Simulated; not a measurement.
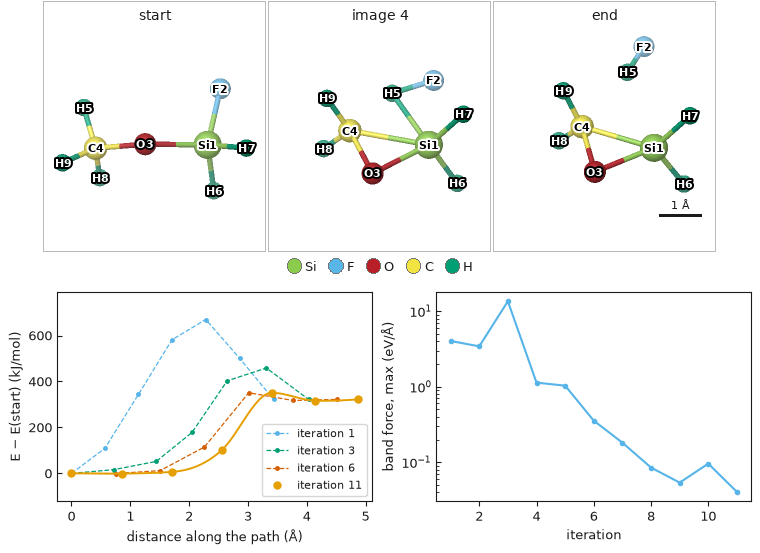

A search for the minimum-energy path of CH$_{5}$FOSi by the nudged elastic band. Images are numbered from 0 (start) to 6 (end). The plot follows the band through its iterations. The picture is a ball-and-stick view, seen from a free direction.

Level of theory: RKS PBE0-D4/def2-SVP.

The input:
```yaml
crystal:
  periodic: [false, false, false]
  atoms:
    - {symbol: Si, position_ang: [-1.215048, -0.118750, 0.510200]}
    - {symbol: F, position_ang: [-1.319809, 1.294284, 1.248056]}
    - {symbol: O, position_ang: [-0.186229, -0.050021, -0.742495]}
    - {symbol: C, position_ang: [1.216175, 0.076189, -0.638225]}
    - {symbol: H, position_ang: [1.499817, 1.122918, -0.498585]}
    - {symbol: H, position_ang: [-0.730240, -1.077488, 1.533036]}
    - {symbol: H, position_ang: [-2.541212, -0.446522, -0.044659]}
    - {symbol: H, position_ang: [1.613895, -0.511706, 0.196868]}
    - {symbol: H, position_ang: [1.662452, -0.288904, -1.564196]}
basis:
  gaussian: {orbitals: def2-SVP}
hamiltonian: {xc: pbe0, dispersion: d4}
neb:
  images: 5
  climbing: true
  max_iterations: 40
  initial_path: idpp
  final_atoms:
    - {symbol: Si, position_ang: [-0.828611, -0.704606, 0.186697]}
    - {symbol: F, position_ang: [0.036141, 2.340094, 0.848884]}
    - {symbol: O, position_ang: [0.237018, -1.589755, -0.718689]}
    - {symbol: C, position_ang: [0.794983, -0.249036, -0.522399]}
    - {symbol: H, position_ang: [0.212182, 1.514390, 0.447234]}
    - {symbol: H, position_ang: [-0.960928, -1.066624, 1.610895]}
    - {symbol: H, position_ang: [-2.085596, -0.294287, -0.467925]}
    - {symbol: H, position_ang: [1.709198, -0.257982, 0.069082]}
    - {symbol: H, position_ang: [0.885413, 0.307805, -1.453779]}
```

Launched with:
```bash
dft run in.yaml --threads 4 --pin off --events-out ev --progress --plain --max-ram 9574MiB
```

> Did the band converge, and can the barrier be trusted?

The run is converged, with reservations. The band converged in 11 iterations. The largest component of the band force went from 4 to 0.04 eV/Å. The climbing image converged on the top of the path. The largest force component is 0.85 eV/Å at the start and 0.60 eV/Å at the end; unless such forces sit on atoms held in place, that end is no minimum, and the barrier measured from it can be far off. The first iteration put the highest image at 669.7 kJ/mol. The energy climbs by 350.8 kJ/mol to image 4 and then falls by 28.8 kJ/mol, so the end point sits at +322.0 kJ/mol. Image 1 lies below both ends, at −1.0 kJ/mol, so an end isn't at the bottom of its valley.

Cost: the run behind this (9 atoms in its input) took 69 s of wall time on 4 threads of Arm Neoverse V1. The host was shared with other jobs. The program was a development build.
